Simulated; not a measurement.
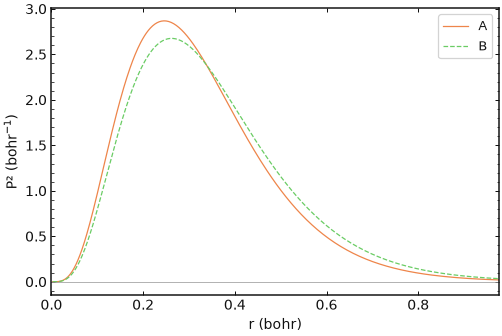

Two nuclei with the same 19 electrons, [Ar] 4s1 (high spin), were computed: Ca⁺; K. Method: scalar-relativistic Kohn-Sham, LB94 model potential, spin-polarised, spherical densities, finite nucleus; computed with the in-house radial solver.

The plot shows P² of the 2p up orbital in both runs (large components where relativistic).

Q: Which curve belongs to which run?

Answer: A is Ca⁺ (⟨r⟩ = 0.326 bohr, eigenvalue −361.2 eV); B is K (⟨r⟩ = 0.348 bohr, eigenvalue −297.8 eV). The larger nuclear charge pulls the orbital in.

Of two timed runs behind this, the shorter took 4.3 s of wall time and the longer 4.6 s, on one thread (processor not recorded).
